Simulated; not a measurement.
# Magnetic state of 1 ML Fe on Ir(001), 1 substrate layers from several starts, part 2 of 2

Does 1 ML Fe on Ir(001), 1 substrate layers prefer parallel or opposed moments?

Plane-wave spin-polarised DFT; first run at PBE; each input names its own settings.

So far, largest site moment (μB): step 4 (start 1: ferro +) 2.57.

**5. Run 2 (antiferro q=(1/2,1/2,0) +−)**

Level of this step: PBE; plane-wave spin-polarised DFT, collinear, PAW, self-consistent single point; PAW set soft_1.

Wavevectors q are in fractions of the reciprocal vectors of the first cell as typed.

Opposed moments come next; the k mesh has the same density, so that energies compare.

The cell is doubled to 4 atoms to hold this order.

File input.yaml:

```yaml
crystal:
  lattice:
    - [5.418136, 0.0, 0.0]
    - [2.709068, 2.709068, 0.0]
    - [0.0, 0.0, 15.7794]
  atoms:
    - { symbol: Ir, position: [0.0, 0.0, 0.44992152] }
    - { symbol: Ir, position: [0.5, 0.0, 0.44992152] }
    - { symbol: Fe, position: [0.0, 0.5, 0.55007848], spin: 2.8 }
    - { symbol: Fe, position: [0.5, 0.5, 0.55007848], spin: -2.8 }
magnetization:
  spin_polarized: true
kpoints:
  mp_grid: { grid: [8, 16, 1] }
hamiltonian:
  xc: pbe
  pseudopotentials: { kind: paw, paw: { folder: soft_1 } }
scf:
  occupations: { method: fermi_dirac, width: 0.05 }
checkpoint:
  write: ground.run
  compress: false
  write_wavefunctions: false
  write_every: 100000
output:
  write_density: true
  write_potential: true
  elf: true
  volumetric_format: npy
```

Launch:

```sh
dft run input.yaml --threads 4 --pin off --max-ram 8192MiB --backend cpu --events-out ev --progress --plain --runs-dir out
```

Numbers of over 12 decimals in the logs are rounded to 6 here.

Output:

```text
[...]
Crystal: 4 atoms, lattice volume = 231.612 Å³
Basis set: ecut = 420 eV, 4517 PW (Γ)
Bands: 43, of which v1, the nominal top of the filled ones, is band 33 counted from 1 (32 counted from 0)
Symmetry: 8 space group operations
[...]
k-points: 25 of 128
[...]
Starting moments: Σ|m| = 5.6 μB on 2 of 4 sites
Starting magnetic order: antiferromagnet; a translation exchanges its spin sublattices: spin-degenerate at every k-point
[...]
SCF iter   1: F=—  HF=-32832.071610 eV  |F-HF|=—  |Δ(HF+E_count)|=         —  Δρ=3.50e-2 (↑3.50e-2 ↓3.50e-2)  dr2=1.26e1  dr2_m=1.79e0  M=0.000 μB ∫|m|=7.049 μB  β_m=0.30  ethr=3.10e-3  ⟨swp⟩=10.3  Hψ=5468  notcnv=0  defer=3
[...]
SCF iter  11: F=-32830.496491 eV  HF=-32830.496491 eV  |F-HF|=9.60e-9  |Δ(HF+E_count)|=   1.30e-7  Δρ=1.27e-6 (↑1.27e-6 ↓1.27e-6)  dr2=1.44e-8  dr2_m=1.26e-9  M=0.000 μB ∫|m|=6.229 μB  ethr=1.52e-10  ⟨swp⟩=10.6  Hψ=3763  notcnv=0
SCF 1 converged in 11 iterations: F = -32830.496491 eV  dr2 = 1.44e-8
[...]
WARN: The output density's exchange-correlation potential varies sharply where the density is thin. Do not read a vacuum level from v_tot or v_xc, or from such a field of the output density. On a cell that repeats whose density bears no net charge and no dipole along the vacuum's axis use v_es (v_loc + v_h of the components); under efield.dipole_correction with no amplitude use v_es + v_field, which holds any externa [...]
SCF converged after 11 iterations
Magnetization: 0.0000 μB (33.0000 up, 33.0000 down)
Absolute magnetization: 6.2325 μB (∫|ρ↑−ρ↓|, with the PAW one-centre terms)
[...]
Per-site moments (μB) at R_I (Å): [(-1.4251600321922276e-16, 1.024400), (9.963545988156378e-18, 1.024400), (2.778258, 1.024400), (-2.778258, 1.024400)]
Free energy (F): -32830.496491 eV
[...]
Internal energy: -32830.448139 eV  (E = F + TS)
E sigma→0 (E₀):  -32830.472315 eV
Entropy (-TS):   -0.048352 eV (-12.088 meV/atom)
Fermi energy:    1.262588 eV
[...]
--- Band table (eV; the first three rows and the last of 50) ---
  k-point 0 ↑: bands = [... 29 lower, 0.4706, 0.4706, 1.7175, 1.8826, 1.9597, 2.0149, 2.0149, 2.4757, ... 6 higher]
  k-point 1 ↑: bands = [... 29 lower, 0.5060, 0.5513, 1.5822, 1.7315, 1.8324, 2.0657, 2.0859, 2.4104, ... 6 higher]
  k-point 2 ↑: bands = [... 29 lower, 0.4631, 0.7973, 1.2661, 1.4174, 1.6967, 1.8218, 2.1007, 2.2414, ... 6 higher]
  k-point 24 ↓: bands = [... 29 lower, -0.6878, -0.2129, 0.1650, 0.3176, 1.1048, 1.7253, 1.9041, 2.0540, ... 6 higher]
```

Elapsed: 12 s, on 4 threads of Arm Neoverse V1, shared host; peak memory 0.87 GiB; 45 s of CPU time.

Site moment by atom:

| atom | site moment (μB) |
| --- | --- |
| Ir1 | 0.00 |
| Ir2 | 0.00 |
| Fe3 | 2.78 |
| Fe4 | -2.78 |

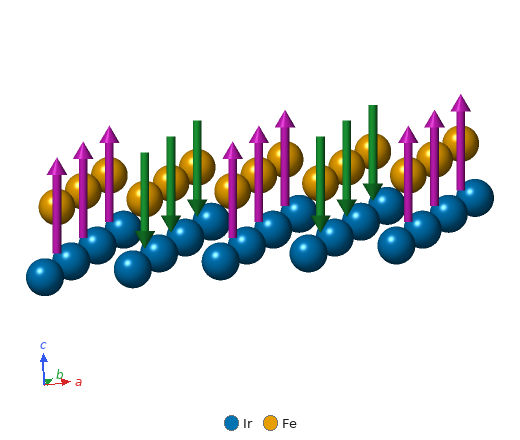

Site moment as arrows, the longest 2.78 μB. Up and down stand for the sign. Arrows give size and sign along the axis of quantisation, drawn up and down the page. The two directions have two colours. 2×3×1 cells are drawn. Some periodic images of atoms are drawn too.

The run ends antiferromagnetic, with moments up to 2.78 μB, 86.2 meV an atom below the first run in free energy.

**6. Run 3 (antiferro q=(0,1/2,0) +−)**

A self-consistent run from these starting moments shows which magnetic state they lead to.

The cell is doubled to 4 atoms to hold this order.

This run holds the same structure in another cell (a 5.418 → 2.709 Å, b 3.831 → 5.418 Å, γ 45.0 → 90.0°).

input.yaml, the sections that differ from step 5:

```yaml
crystal:
  lattice:
    - [2.709068, 0.0, 0.0]
    - [0.0, 5.418136, 0.0]
    - [0.0, 0.0, 15.7794]
  atoms:
    - { symbol: Ir, position: [0.0, 0.0, 0.44992152] }
    - { symbol: Ir, position: [0.0, 0.5, 0.44992152] }
    - { symbol: Fe, position: [0.5, 0.25, 0.55007848], spin: 2.8 }
    - { symbol: Fe, position: [0.5, 0.75, 0.55007848], spin: -2.8 }
kpoints:
  mp_grid: { grid: [16, 8, 1] }
# magnetization, hamiltonian, scf, checkpoint: as in step 5
# output: removed
```

Output:

```text
[...]
Crystal: 4 atoms, lattice volume = 231.612 Å³
Basis set: ecut = 420 eV, 4515 PW (Γ)
Bands: 43, of which v1, the nominal top of the filled ones, is band 33 counted from 1 (32 counted from 0)
Symmetry: 4 space group operations
[...]
k-points: 45 of 128
[...]
Starting moments: Σ|m| = 5.6 μB on 2 of 4 sites
[...]
Absolute magnetization: 5.9269 μB (∫|ρ↑−ρ↓|, with the PAW one-centre terms)
[...]
Per-site moments (μB) at R_I (Å): [(1.2153494970724908e-16, 1.024400), (-2.7696150943175523e-16, 1.024400), (2.617389, 1.024400), (-2.617389, 1.024400)]
Free energy (F): -32830.274977 eV
[...]
Internal energy: -32830.226312 eV  (E = F + TS)
E sigma→0 (E₀):  -32830.250645 eV
Entropy (-TS):   -0.048665 eV (-12.166 meV/atom)
Fermi energy:    1.290287 eV
[...]
[key lines of the parts left out:]
SCF converged after 12 iterations
Magnetization: 0.0000 μB (33.0000 up, 33.0000 down)
```

The job ended after 14 s (4 threads; peak memory 0.85 GiB; 55 s of CPU time).

Site moment by atom:

| atom | site moment (μB) |
| --- | --- |
| Ir1 | 0.00 |
| Ir2 | 0.00 |
| Fe3 | 2.62 |
| Fe4 | -2.62 |

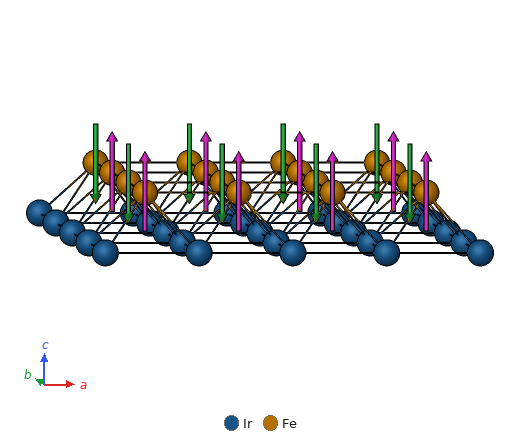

Site moment as arrows, the longest 2.62 μB. Up and down stand for the sign. Arrows give size and sign along the axis of quantisation, drawn up and down the page. The two directions have two colours. 4×2×1 cells are drawn. Some periodic images of atoms are drawn too.

The run ends antiferromagnetic, with moments up to 2.62 μB, 30.8 meV an atom below the first run in free energy.

**7. Ranking**

Lowest of the starts tried; no proof of the ground state. Ranking, by row:

| typed order | final state | order kept | energy over the lowest (meV an atom) | energy (meV a magnetic atom) | largest moment (μB) | net moment (μB a cell) | atoms |
| --- | --- | --- | --- | --- | --- | --- | --- |
| antiferro q=(1/2,1/2,0) +- | antiferromagnetic | yes | 0 | 0 | 2.778 | 0 | 4 |
| antiferro q=(0,1/2,0) +- | antiferromagnetic | yes | 55.38 | 110.8 | 2.617 | 0 | 4 |
| ferro + | ferromagnetic | yes | 86.17 | 172.3 | 2.569 | 3.098 | 2 |

**8. Check by the couplings**

Couplings from a run on the lowest state (constrained moments), for some of the shells:

| pair | distance (Å) | mean J (meV) | range within the shell (meV) |
| --- | --- | --- | --- |
| Fe–Fe | 2.71 | -18.3 | 0 |
| Fe–Fe | 3.83 | 2.39 | 0 |
| Fe–Fe | 5.42 | -1.23 | 0 |

With E = −Σ J e·e over ordered pairs, summed pair by pair out to 6.06 Å, the orders cost (meV a magnetic atom):

| typed order | self-consistent | from the couplings |
| --- | --- | --- |
| antiferro q=(1/2,1/2,0) +- | 0.0 | 0.0 |
| antiferro q=(0,1/2,0) +- | 110.8 | 108.2 |
| ferro + | 172.3 | 178.1 |

**9. Results**

```json
{
 "lowest state found": "antiferromagnetic (typed antiferro q=(1/2,1/2,0) +−)",
 "largest site moment in that state": "2.78 μB",
 "net moment a cell in that state": "0 μB",
 "next state": "antiferromagnetic, 111 meV a magnetic atom higher"
}
```

Of the runs that finished, the antiferromagnetic state from the start «antiferro q=(1/2,1/2,0) +−» lies lowest, with moments up to 2.78 μB, 111 meV a magnetic atom below the next, another antiferromagnetic state. The couplings rank the orders as the self-consistent runs do; the largest miss is 5.80 meV, on an order at 172 meV.

Caveats: Only free energies at a smearing of 0.05 eV are compared; with states at the Fermi level the differences shift at zero width. Only the starts of this study were tried; further patterns, canted and longer-period orders are not in the ranking.

[Logs and program files are shortened in this print: banners, set-up blocks, solver, clock and traceback lines can be left out without a mark of their own.]

[Logs are printed without paths, hosts, clocks, repeated set-up lines and the standing remarks that a program may print on its own settings, such as how far it seeks lower states.]

[Hosts, paths, dates, database ids (printed as entryN), source tags and the programs' standing remarks are cut or masked in the printed files.]

[Where a cell is said to come from a database of computed structures, the database is the Materials Project.]
